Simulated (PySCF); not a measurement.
**C4H4F2 (SMILES C#CC(C)(F)F): density, localisation and related maps**

```xyz
10

C     2.2757    0.3688    0.3031
C     1.1576   -0.0125    0.1151
C    -0.1970   -0.4939   -0.1331
C    -1.2445    0.2838    0.6479
F    -0.2807   -1.8256    0.1743
F    -0.4737   -0.4299   -1.4726
H     3.2512    0.7151    0.4773
H    -1.2038    1.3316    0.3622
H    -2.2291   -0.1191    0.4201
H    -1.0469    0.1862    1.7120
```

Geometry: GFN2-xTB.

Method: PySCF 2.14.0, PBE0/def2-SVPD, SCF density, gas phase.

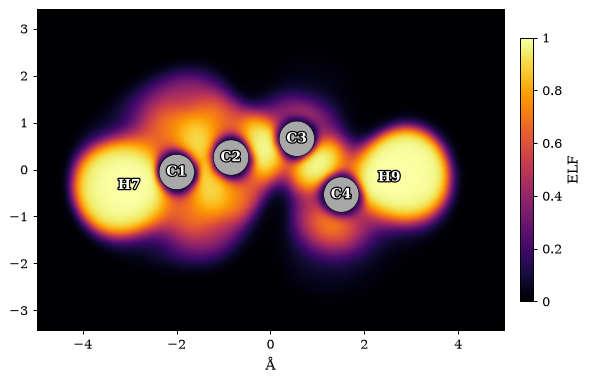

Figure 1. ELF on the plane of atoms C2, C3 and C4. Grey discs cover the atomic cores.

> What do the fields say about this system?

The section cuts through C and H sites.
C–C (1.20 Å): the ELF peaks at about 0.85 between the atoms (a multiple bond).
C–H (1.05 Å): the ELF climbs to about 1 towards the hydrogen, as it does in any bond to H (a covalent bond by its length).

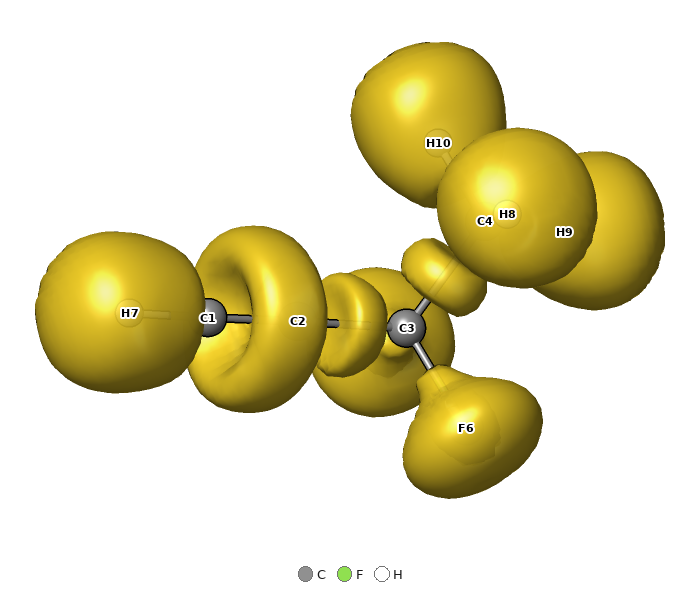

Figure 2. Isosurface of the ELF at 0.75 (yellow), seen at a tilt. Only the valence region is drawn (cores and ρ < 0.01 e/Å³ removed).

> What do the ELF domains correspond to?

At this value the surface marks out three regions between bonded C–C atoms (shared pairs), four regions around hydrogen nuclei and two regions on F in which the atom's valence shell and bonds are merged.


 C–F (1.37 Å): the ELF peaks at about 0.85 between the atoms, as expected for a shared but strongly polarised pair.

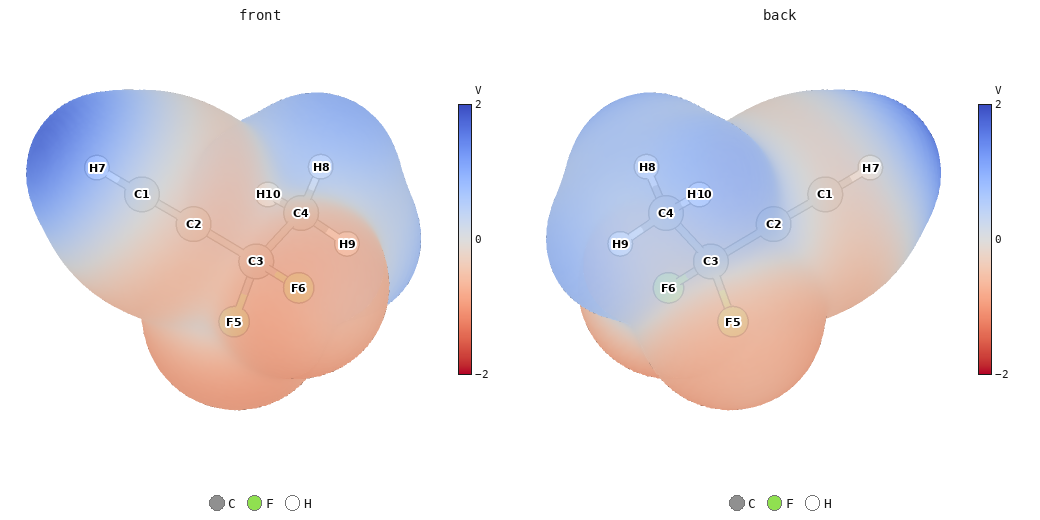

Figure 3. The electrostatic potential painted on the density surface at 0.001 e/bohr³, seen from the front and from behind; the colour scale runs from red (negative) to blue (positive).

> Where is the surface potential most negative and most positive?

The most negative region (about −0.9 V) lies over F5 and F6, the most positive (about +1.6 V) over H7.

> How polar is the molecule by this calculation?

Its dipole moment is 2.51 D.

Timing: the TDDFT PBE0/def2-SVPD run behind this (10 atoms in its input) took 54 s on one thread of Intel Xeon at 2.5 GHz, with a peak memory of 0.66 GiB. The host was shared, so the time is rough.
